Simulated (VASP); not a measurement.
# The band structure of MgSe (001), 3 units

MgSe (001), 3 units as a slab 6 Å thick, with a = 3.861 Å in the plane. These bands were computed with PBE in VASP (a plane-wave cutoff of 300 eV and 8 × 8 × 1 k-points). Dots are the computed points. Zero is the top of the valence band.

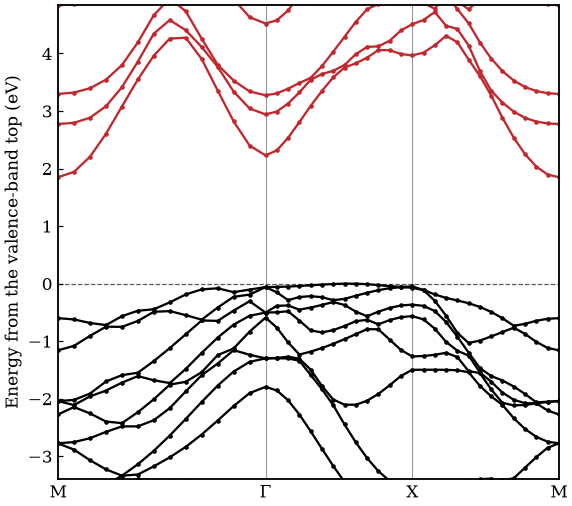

Along this path the valence-band top lies between X and Γ (about 46 % of the way from X) and the conduction-band bottom at M. That makes an indirect gap of 1.85 eV. Vertical transitions start at 2.29 eV, at Γ. Its gap isn't that of the bulk: the slab is thin and has surfaces. The run leaves out spin–orbit coupling, which splits some of these bands by up to a few tenths of an eV.

| point | highest filled (eV) | lowest empty (eV) | difference (eV) |
| --- | --- | --- | --- |
| M | −0.60 | 1.85 | 2.45 |
| Γ | −0.06 | 2.23 | 2.29 |
| X | −0.05 | 3.97 | 4.01 |

The run (VASP, SCF, bands and DOS, PBE, MgSe, 6 atoms, k-mesh 8×8×1, cutoff 300 eV) took 25 s on 2 MPI ranks of Intel Xeon 6975P-C (Granite Rapids), shared host.
